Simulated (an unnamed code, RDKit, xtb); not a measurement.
# [C6H9]+: ranking a sample of isomers

A sample of isomers of [C6H9]+ (charge +1) is drawn. Aim: find which of them has the lowest free energy at 298.15 K, then its properties. The sample is small against all isomers, and the most stable one of this formula need not be in it.

Plan: many cheap relaxations first (GFN2-xTB), then density-functional screening, relaxation at r2SCAN-D4/def2-SVP, vibrations (at GFN2-xTB) and a final energy. The numbers are computed, not measured.

1 further run of the same task is left out (set aside as unsound or not needed).

### Step 1. Drawing up candidates

Isomers were taken from a list of plausible structures; this is a sample, not all of them. That gives 14 candidates.

| label | SMILES | spin |
| --- | --- | --- |
| c060 | C=C/C=C/[CH+]C | singlet |
| c087 | C[C+]1C[C@@H]2C[C@H]12 | singlet |
| c151 | CC1=C[CH+]CC1 | singlet |
| c223 | CCC[c+]1cc1 | singlet |
| c238 | CC1=CCC[CH+]1 | singlet |
| c265 | C[C+]1CC=CC1 | singlet |
| c422 | C=C[CH+]CC=C | singlet |
| c424 | C=C[C+](C)C=C | singlet |
| c618 | CC1=C[C+](C)C1 | singlet |
| c619 | CCc1c[c+]1C | singlet |
| c833 | CC(C)[c+]1cc1 | singlet |
| c936 | CC#C[C+](C)C | singlet |
| c958 | C#CC[C+](C)C | singlet |
| c982 | Cc1c(C)[c+]1C | singlet |

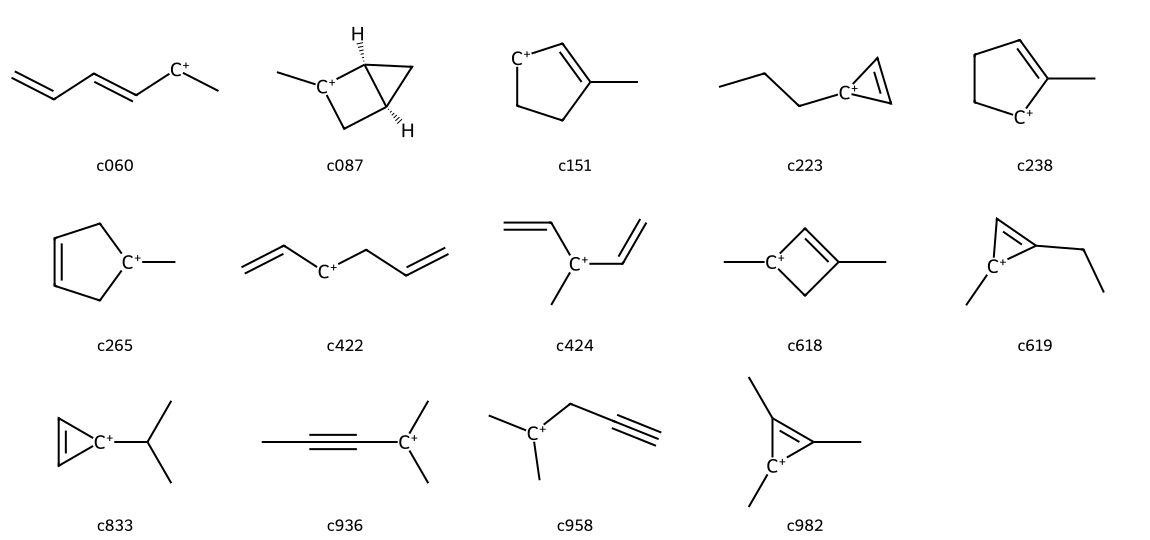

Structural formulas of the candidates.

Candidates are built by distance geometry, with a force field where one applies, in up to four conformers (letters a to d).

### Step 2. Search with GFN2-xTB

All 25 starts are relaxed the same way. One of them, c424c (taken from a list of plausible isomers, embedded by distance geometry and MMFF94), in full:

start.xyz

```xyz
15
c424c
C     -2.412577     0.098756     1.023295
C     -1.713480     0.602652     0.034176
C     -0.470386     1.385514     0.239636
C     -0.234346     2.536353    -0.674378
C      0.597862     1.114798     1.156731
C      1.066320    -0.133890     1.505631
H     -3.295313    -0.464804     0.840478
H     -2.079530     0.181440     2.104311
H     -1.990572     0.477540    -0.950370
H      0.385925     2.261377    -1.508782
H     -1.173766     2.912075    -1.090266
H      0.232708     3.373106    -0.180235
H      1.095023     1.944962     1.649169
H      0.591520    -1.056298     1.066055
H      1.809652    -0.282461     2.197297
```

The run is started by

```sh
xtb start.xyz --gfn 2 --opt --chrg 1
```

Log (excerpt; [...] marks lines left out):

```text
* xtb version 6.7.1
[...]
          :  # basis functions                  33          :
[...]
          :  # electrons                        32          :
[...]
          :  Hamiltonian                  GFN2-xTB          :
[...]
          :  net charge                          1          :
          :  unpaired electrons                  0          :
[...]
   *** convergence criteria satisfied after 11 iterations ***
[...]
   *** GEOMETRY OPTIMIZATION CONVERGED AFTER 13 ITERATIONS ***
[...]
   *** convergence criteria satisfied after 3 iterations ***
[...]
         ::                     SUMMARY                     ::
         :::::::::::::::::::::::::::::::::::::::::::::::::::::
         :: total energy             -16.905287283565 Eh    ::
         :: gradient norm              0.000842117755 Eh/a0 ::
         :: HOMO-LUMO gap              2.384438498929 eV    ::
         ::.................................................::
         :: SCC energy               -17.227507157201 Eh    ::
         :: -> isotropic ES            0.090676059069 Eh    ::
         :: -> anisotropic ES         -0.019412618823 Eh    ::
         :: -> anisotropic XC          0.020465431497 Eh    ::
         :: -> dispersion             -0.007935974513 Eh    ::
         :: repulsion energy           0.322219873636 Eh    ::
         :: add. restraining           0.000000000000 Eh    ::
         :: total charge               1.000000000000 e     ::
         :::::::::::::::::::::::::::::::::::::::::::::::::::::
[...]
        16        2.0000           -0.6188943             -16.8410 (HOMO)
        17                         -0.5312678             -14.4565 (LUMO)
[...]
     #   Z          covCN         q      C6AA      α(0)
     1   6 C        2.840    -0.026    28.651     8.772
     2   6 C        2.896    -0.013    28.337     8.728
     3   6 C        2.954     0.113    25.498     8.282
     4   6 C        3.760    -0.138    23.215     6.869
     5   6 C        2.896    -0.014    28.361     8.732
     6   6 C        2.840    -0.026    28.652     8.772
     7   1 H        0.926     0.125     1.571     1.960
     8   1 H        0.926     0.111     1.684     2.030
     9   1 H        0.925     0.121     1.607     1.983
    10   1 H        0.924     0.156     1.351     1.817
    11   1 H        0.925     0.114     1.666     2.018
    12   1 H        0.925     0.124     1.585     1.969
    13   1 H        0.925     0.118     1.627     1.994
    14   1 H        0.926     0.110     1.693     2.035
[...]
     #   Z sym  total        # sym  WBO       # sym  WBO       # sym  WBO
 ---------------------------------------------------------------------------
     1   6 C    3.924 --     2 C    1.732     7 H    0.965     8 H    0.958
     2   6 C    3.985 --     1 C    1.732     3 C    1.246     9 H    0.928
     3   6 C    3.916 --     2 C    1.246     5 C    1.242     4 C    1.133
     4   6 C    3.981 --     3 C    1.133    11 H    0.956    12 H    0.939
                            10 H    0.864
     5   6 C    3.984 --     6 C    1.730     3 C    1.242    13 H    0.933
     6   6 C    3.924 --     5 C    1.730    15 H    0.965    14 H    0.958
     7   1 H    0.984 --     1 C    0.965
     8   1 H    0.988 --     1 C    0.958
     9   1 H    0.985 --     2 C    0.928
    10   1 H    0.976 --     4 C    0.864
    11   1 H    0.987 --     4 C    0.956
    12   1 H    0.985 --     4 C    0.939
[...]
molecular dipole:
                 x           y           z       tot (Debye)
 q only:       -0.905       1.852       0.871
   full:       -0.894       1.828       0.869       5.624
molecular quadrupole (traceless):
[...]
          | TOTAL ENERGY              -16.905287283565 Eh   |
          | GRADIENT NORM               0.000842117755 Eh/α |
          | HOMO-LUMO GAP               2.384438498929 eV   |
           -------------------------------------------------
[...]
```

### Step 3. What the search left

25 of the 25 relaxations converged; 2 ended on a minimum already found. 23 distinct structures remain, the lowest 22 here:

| label | start | SMILES after | spin | energy (kcal/mol) | note |
| --- | --- | --- | --- | --- | --- |
| c151a | drawn | CC1=C[CH+]CC1 | singlet | 0.0 |  |
| c238a | drawn | CC1=CCC[CH+]1 | singlet | 7.3 |  |
| c265a | drawn | C[C+]1CC=CC1 | singlet | 12.4 |  |
| c087a | drawn | C[C+]1C[C@@H]2C[C@H]12 | singlet | 24.4 |  |
| c982a | drawn | Cc1c(C)[c+]1C | singlet | 24.8 |  |
| c618a | drawn | CC1=C[C+](C)C1 | singlet | 28.3 |  |
| c936a | drawn | CC#C[C+](C)C | singlet | 29.8 |  |
| c060a | drawn | C=C/C=C/[CH+]C | singlet | 34.1 |  |
| c060b | drawn | C=C/C=C/[CH+]C | singlet | 38.0 |  |
| c619a | drawn | CCc1c[c+]1C | singlet | 39.1 |  |
| c619c | drawn | CCc1c[c+]1C | singlet | 39.1 |  |
| c424c | drawn | C=C[C+](C)C=C | singlet | 39.7 |  |
| c424a | drawn | C=C[C+](C)C=C | singlet | 40.3 |  |
| c424b | drawn | C=C[C+](C)C=C | singlet | 40.4 |  |
| c619b | drawn | CCc1c[c+]1C | singlet | 40.5 |  |
| c958a | drawn | [CH][C][CH2][C]([CH3])[CH3] ‡ | singlet | 47.4 |  |
| c422a | drawn | C=C[C@@H]1C[C@H]1[CH2+] | singlet | 49.0 | bonds changed |
| c422b | drawn | C=C[C@H]1C[C@H]1[CH2+] | singlet | 50.9 | bonds changed |
| c422c | drawn | C=C[C@H]1C[C@@H]1[CH2+] | singlet | 51.1 | bonds changed |
| c833a | drawn | CC(C)[c+]1cc1 | singlet | 55.1 |  |
| c223a | drawn | CCC[c+]1cc1 | singlet | 56.7 |  |
| c223b | drawn | CCC[c+]1cc1 | singlet | 57.4 |  |

‡ marks the bonded skeleton alone, with all bonds drawn single: no Lewis structure was assigned that passes a check against the bond lengths.

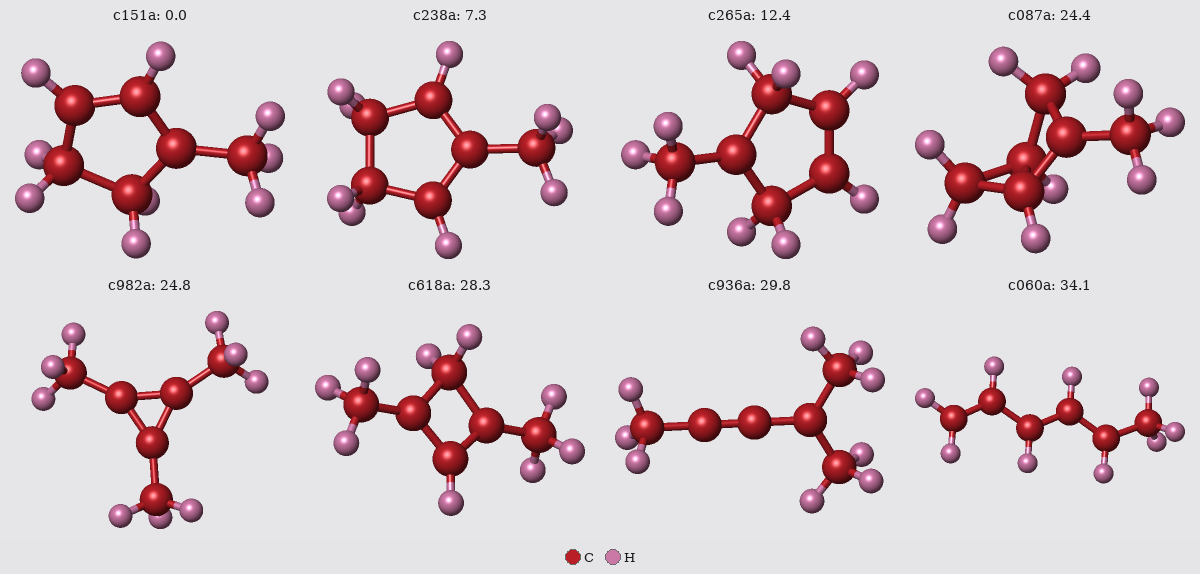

The 8 lowest minima that did not fall apart, with their GFN2-xTB energies in kcal/mol.

### Step 4. Screening with a density functional

A choice of the minima (the low ones first, few conformers of a pattern, up to a cap) and the lowest that fell apart get a single point at r2SCAN-D4/def2-SVP on the tight-binding geometry, and one at HF/STO-3G for comparison. The lowest singlets are also tried as triplets at the same geometry (label ending in t). The first, c151a:

input.yaml

```yaml
crystal:
  periodic: [false, false, false]
  atoms:
    - {symbol: C, position_ang: [-2.671950, 1.198438, -1.677456]}
    - {symbol: C, position_ang: [-1.517253, 0.848960, -0.864319]}
    - {symbol: C, position_ang: [-0.516813, 1.731399, -0.440058]}
    - {symbol: C, position_ang: [0.409901, 1.058387, 0.310605]}
    - {symbol: C, position_ang: [0.069914, -0.359229, 0.435418]}
    - {symbol: C, position_ang: [-1.225648, -0.505285, -0.360330]}
    - {symbol: H, position_ang: [-3.597738, 0.952904, -1.150232]}
    - {symbol: H, position_ang: [-2.699553, 0.590197, -2.585256]}
    - {symbol: H, position_ang: [-2.682310, 2.250897, -1.947660]}
    - {symbol: H, position_ang: [-0.490500, 2.780852, -0.674953]}
    - {symbol: H, position_ang: [1.285724, 1.496077, 0.761048]}
    - {symbol: H, position_ang: [0.881489, -0.993025, 0.062838]}
    - {symbol: H, position_ang: [-0.038404, -0.641386, 1.488375]}
    - {symbol: H, position_ang: [-1.128752, -1.218272, -1.184822]}
    - {symbol: H, position_ang: [-2.050500, -0.888841, 0.247241]}
basis:
  gaussian:
    orbitals: def2-SVP
total_charge: 1
scf:
  lower_state_search: off
hamiltonian:
  xc: r2scan
  dispersion: d4
```

The run is started by

```sh
dft run input.yaml --threads 2 --pin off --max-ram 4350MiB --events-out events.jsonl --progress --plain --runs-dir runs
```

Log (excerpt; [...] marks lines left out):

```text
Warning: RAYON_NUM_THREADS=2 ignored (pool sized by the plan → 2); use --threads N
Functional definition: r2SCAN
  name "r2SCAN"
[...]
1470 factors; their error is unknown
[...]
mean field -6352.55414167 eV, -233.4520587906 hartree, gradient 5.6e-6 eV, S^2 0.000000; 0 other end points of the search recorded, 0 dependent functions left out
reference -6352.55415174 eV, -233.4520591606 hartree; 22, 22 occupied and 107, 107 virtual orbitals, 1470 factors
Total energy: -6352.62764393 eV, -233.4547599488 hartree
Checks for a lower state left out: stability, starts, cluster_reference, orbital_swaps, neighbouring_geometries, increment
```

Wall time 3.3 s (2 threads of Intel Xeon at 2.70GHz, shared host); peak memory 0.17 GiB.

Relative energies in kcal/mol, each column from its lowest structure that stays in one piece:

| label | SMILES | spin | GFN2-xTB | HF/STO-3G | r2SCAN-D4/def2-SVP |
| --- | --- | --- | --- | --- | --- |
| c151a | CC1=C[CH+]CC1 | singlet | 0.0 | 0.0 | 0.0 |
| c238a | CC1=CCC[CH+]1 | singlet | 7.3 | 8.5 | 7.6 |
| c982a | Cc1c(C)[c+]1C | singlet | 24.8 | 19.3 | 15.5 |
| c265a | C[C+]1CC=CC1 | singlet | 12.4 | 27.8 | 22.0 |
| c087a | C[C+]1C[C@@H]2C[C@H]12 | singlet | 24.4 | 37.4 | 27.4 |
| c618a | CC1=C[C+](C)C1 | singlet | 28.3 | 31.3 | 28.1 |
| c936a | CC#C[C+](C)C | singlet | 29.8 | 52.5 | 37.8 |
| c238at | CC1=CCC[CH+]1 | triplet | – | – | 64.1 |
| c151at | CC1=C[CH+]CC1 | triplet | – | – | 71.1 |
| c982at | Cc1c(C)[c+]1C | triplet | – | – | 152.0 |

### Step 5. Third filter: density-functional geometries

3 candidates are relaxed at r2SCAN-D4/def2-SVP (chosen among the lowest in one piece). The first, c151a:

input.yaml

```yaml
crystal:
  periodic: [false, false, false]
  atoms:
    - symbol: C
      position_ang: [-2.671950, 1.198438, -1.677456]
    - symbol: C
      position_ang: [-1.517253, 0.848960, -0.864319]
    - symbol: C
      position_ang: [-0.516813, 1.731399, -0.440058]
    - symbol: C
      position_ang: [0.409901, 1.058387, 0.310605]
    - symbol: C
      position_ang: [0.069914, -0.359229, 0.435418]
    - symbol: C
      position_ang: [-1.225648, -0.505285, -0.360330]
    - symbol: H
      position_ang: [-3.597738, 0.952904, -1.150232]
    - symbol: H
      position_ang: [-2.699553, 0.590197, -2.585256]
    - symbol: H
      position_ang: [-2.682310, 2.250897, -1.947660]
    - symbol: H
      position_ang: [-0.490500, 2.780852, -0.674953]
    - symbol: H
      position_ang: [1.285724, 1.496077, 0.761048]
    - symbol: H
      position_ang: [0.881489, -0.993025, 0.062838]
    - symbol: H
      position_ang: [-0.038404, -0.641386, 1.488375]
    - symbol: H
      position_ang: [-1.128752, -1.218272, -1.184822]
    - symbol: H
      position_ang: [-2.050500, -0.888841, 0.247241]
basis:
  gaussian:
    orbitals: def2-SVP
total_charge: 1
magnetization:
  spin_polarized: false
  initial_magnetization: 0
hamiltonian:
  xc: r2scan
  dispersion: d4
scf:
  lower_state_search: "off"
relax:
  f_tol: 0.006
```

The run is started by

```sh
dft run input.yaml --threads 2 --pin off --max-ram 4350MiB --events-out events.jsonl --progress --plain --runs-dir runs
```

Log (excerpt; [...] marks lines left out):

```text
Warning: RAYON_NUM_THREADS=2 ignored (pool sized by the plan → 2); use --threads N
[...]
[... 2 set-up lines as earlier in the session ...]
[...]
1470 factors; their error is unknown
[...]
mean field -6352.55413974 eV, -233.4520587195 hartree, gradient 3.4e-6 eV, S^2 0.000000; 0 other end points of the search recorded, 0 dependent functions left out
[...]
reference -6352.55414980 eV, -233.4520590894 hartree; 22, 22 occupied and 107, 107 virtual orbitals, 1470 factors
relax step   1: F+E_penalty+E_count = -6352.62763193 eV  Δ(F+E_penalty+E_count) = +0.000e0 eV  max|allowed force component| = 6.112e-1 eV/Å  Δτ_max = 0.0000 Å  (19 SCF iters, accepted)
[...]
relax step   7: F+E_penalty+E_count = -6352.67706681 eV  Δ(F+E_penalty+E_count) = -3.546e-5 eV  max|allowed force component| = 1.892e-2 eV/Å  Δτ_max = 0.0199 Å  (20 SCF iters, accepted)
[...]
Atom 6 at    -3.512517     1.384110    -0.986669 Å, force    -0.001787     0.000564     0.002316 eV/Å
Atom 7 at    -3.011116     0.351203    -2.329180 Å, force    -0.000286    -0.002368    -0.001149 eV/Å
Atom 8 at    -2.536946     2.103855    -2.274809 Å, force     0.000376     0.001526    -0.000823 eV/Å
Atom 9 at    -0.539729     2.829108    -0.596553 Å, force    -0.000088    -0.000506    -0.000350 eV/Å
Atom 10 at     1.238495     1.525998     0.865834 Å, force     0.000627    -0.000512    -0.000345 eV/Å
Atom 11 at     0.946138    -0.972071     0.075577 Å, force    -0.000078     0.000021    -0.000761 eV/Å
Atom 12 at    -0.048735    -0.695243     1.479360 Å, force     0.000114    -0.000042    -0.000414 eV/Å
Atom 13 at    -1.033116    -1.188777    -1.305933 Å, force     0.000059    -0.000307     0.000028 eV/Å
Atom 14 at    -2.035639    -0.978412     0.106222 Å, force     0.000010     0.000092    -0.000013 eV/Å
Dipole moment:     0.022166    -0.044128     0.072354 e Å
Checks for a lower state left out: stability, starts, cluster_reference, orbital_swaps, neighbouring_geometries, increment
```

Run time: 1.7 min. Hardware: 2 threads of Intel Xeon at 2.70GHz, shared host; peak memory 0.17 GiB.

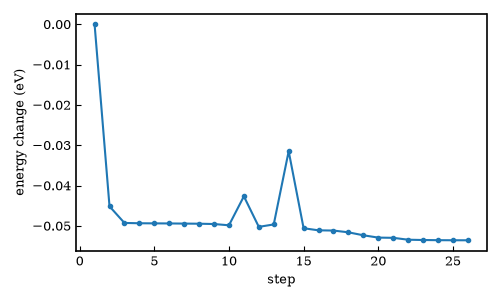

Energy along the run, all evaluated steps.

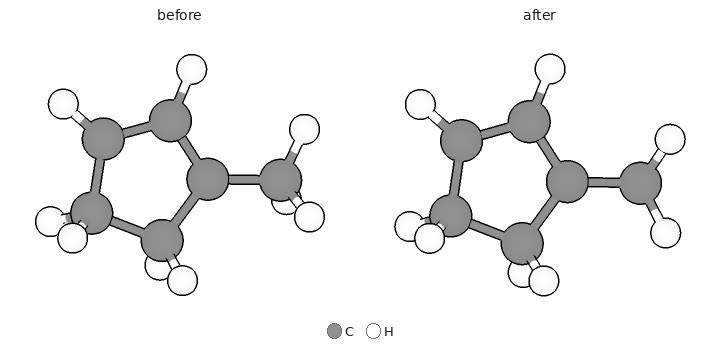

Before and after, at one scale.

After the run. Bond lengths: C1–C2 1.465 Å, C2–C3 1.411 Å, C3–C4 1.382 Å, C4–C5 1.472 Å, C2–C6 1.482 Å, C5–C6 1.527 Å, C1–H7 1.111 Å, C1–H8 1.100 Å, C1–H9 1.099 Å, C3–H10 1.092 Å, C4–H11 1.096 Å, C5–H12 1.108 Å, C5–H13 1.109 Å, C6–H14 1.108 Å, C6–H15 1.107 Å. Some angles: C1–C2–C3 125.8°, C1–C2–C6 124.2°, C3–C2–C6 110.0°, C2–C3–C4 108.8°, C3–C4–C5 112.1°, C4–C5–C6 104.0°, C2–C6–C5 105.1°, C2–C1–H7 107.1°, C2–C1–H8 112.7°, C2–C1–H9 112.6°.

### Step 6. Ranking at r2SCAN-D4/def2-SVP

| label | spin | r2SCAN-D4/def2-SVP (kcal/mol) | r2SCAN-D4/def2-SVP, relaxed (kcal/mol) | time |
| --- | --- | --- | --- | --- |
| c151a | singlet | 0.0 | 0.0 | 1.7 min |
| c238a | singlet | 7.6 | 7.7 | 23 s |
| c982a | singlet | 15.5 | 15.7 | 54 s |

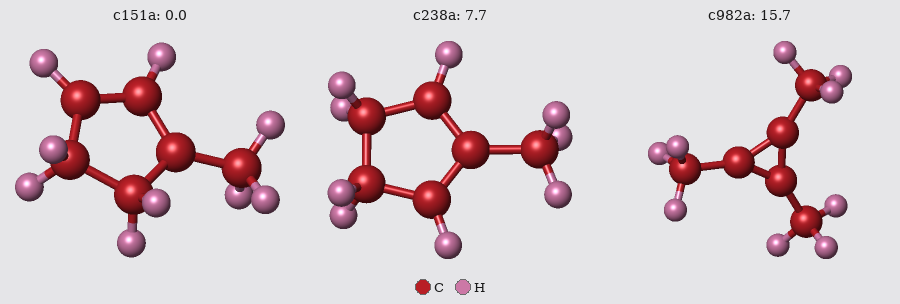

The relaxed structures, with energies at r2SCAN-D4/def2-SVP in kcal/mol.

### Step 7. Vibrations and thermal terms

The lowest few in one piece go on as finalists. In this search the thermal terms come from GFN2-xTB at its own nearest minimum. The first, c151a:

start.xyz

```xyz
15
c151a
C     -2.678364     1.183002    -1.691726
C     -1.503674     0.842206    -0.884719
C     -0.544000     1.755018    -0.398672
C      0.380695     1.065585     0.362738
C      0.081595    -0.374484     0.426215
C     -1.175480    -0.529025    -0.427246
H     -3.512517     1.384110    -0.986669
H     -3.011116     0.351203    -2.329180
H     -2.536946     2.103855    -2.274809
H     -0.539729     2.829108    -0.596553
H      1.238495     1.525998     0.865834
H      0.946138    -0.972071     0.075577
H     -0.048735    -0.695243     1.479360
H     -1.033116    -1.188777    -1.305933
H     -2.035639    -0.978412     0.106222
```

The run is started by

```sh
xtb start.xyz --gfn 2 --ohess tight --chrg 1
```

Log (excerpt; [...] marks lines left out):

```text
* xtb version 6.7.1
[...]
          :  # basis functions                  33          :
[...]
          :  # electrons                        32          :
[...]
          :  Hamiltonian                  GFN2-xTB          :
[...]
          :  net charge                          1          :
          :  unpaired electrons                  0          :
[...]
   *** convergence criteria satisfied after 11 iterations ***
[...]
   *** GEOMETRY OPTIMIZATION CONVERGED AFTER 23 ITERATIONS ***
[...]
   *** convergence criteria satisfied after 3 iterations ***
[...]
         ::                     SUMMARY                     ::
         :::::::::::::::::::::::::::::::::::::::::::::::::::::
         :: total energy             -16.969359820501 Eh    ::
         :: gradient norm              0.000067882153 Eh/a0 ::
         :: HOMO-LUMO gap              2.917464256122 eV    ::
         ::.................................................::
         :: SCC energy               -17.268177658363 Eh    ::
         :: -> isotropic ES            0.091307092887 Eh    ::
         :: -> anisotropic ES         -0.017081840566 Eh    ::
         :: -> anisotropic XC          0.015482691745 Eh    ::
         :: -> dispersion             -0.007621703275 Eh    ::
         :: repulsion energy           0.298817837862 Eh    ::
         :: add. restraining           0.000000000000 Eh    ::
         :: total charge               1.000000000000 e     ::
         :::::::::::::::::::::::::::::::::::::::::::::::::::::
[...]
        16        2.0000           -0.6184163             -16.8280 (HOMO)
        17                         -0.5112014             -13.9105 (LUMO)
[...]
molecular dipole:
                 x           y           z       tot (Debye)
 q only:       -1.932       0.870      -0.881
   full:       -1.893       0.889      -0.857       5.744
molecular quadrupole (traceless):
[...]
          | TOTAL ENERGY              -16.969359820502 Eh   |
          | TOTAL ENTHALPY            -16.834815056986 Eh   |
          | TOTAL FREE ENERGY         -16.871795275095 Eh   |
          | GRADIENT NORM               0.000067802117 Eh/α |
[...]
```

### Step 8. Thermal terms of the finalists

As xtb prints them, at 298.15 K, with its own treatment of low modes:

| label | SMILES | spin | lowest mode (cm⁻¹) | zero-point (kcal/mol) | G − E (kcal/mol) |
| --- | --- | --- | --- | --- | --- |
| c151a | CC1=C[CH+]CC1 | singlet | 72 | 79.9 | 61.2 |
| c238a | CC1=CCC[CH+]1 | singlet | 30i | 79.6 | 61.6 |
| c982a | Cc1c(C)[c+]1C | singlet | 14 | 78.4 | 57.5 |

c238a keeps an imaginary mode, a small one that points to a nearly free motion; the harmonic terms are rough for it.

(Part 1 of 2 ends here.)
